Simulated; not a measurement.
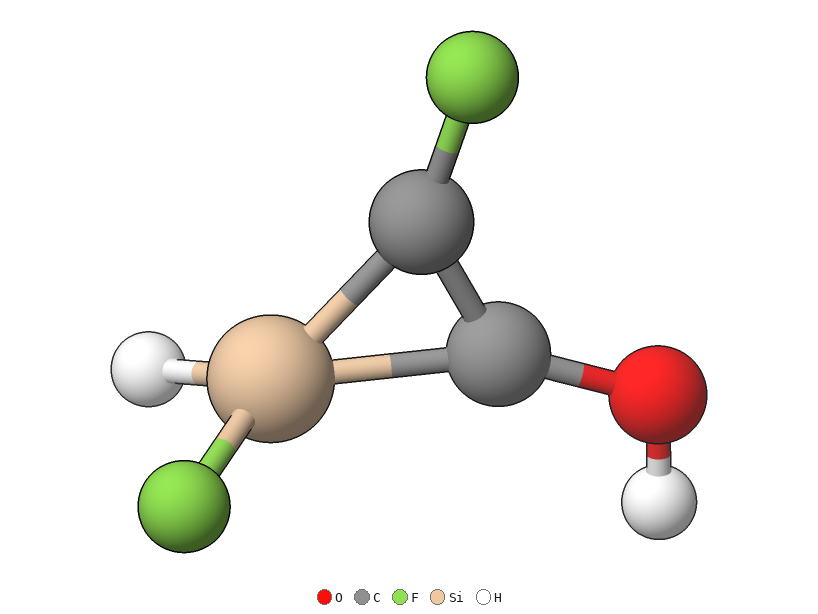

Computed geometry: PBE0-D4/def2-TZVP optimisation.

Give the structural formula.

SMILES: OC1=C(F)[Si@@H]1F

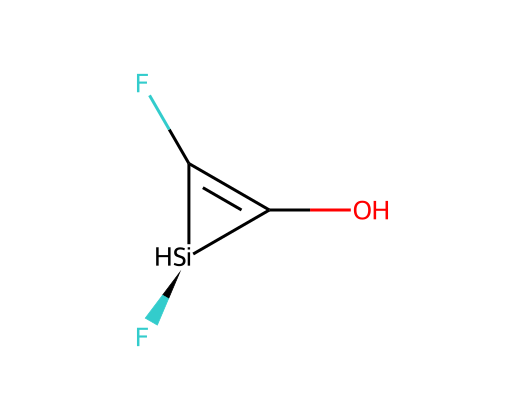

The PBE0-D4/def2-TZVP relaxation behind this (8 atoms in its input) needed 25 s of wall time on 4 threads of Arm Neoverse V1. The host was shared, and the program was a development build.
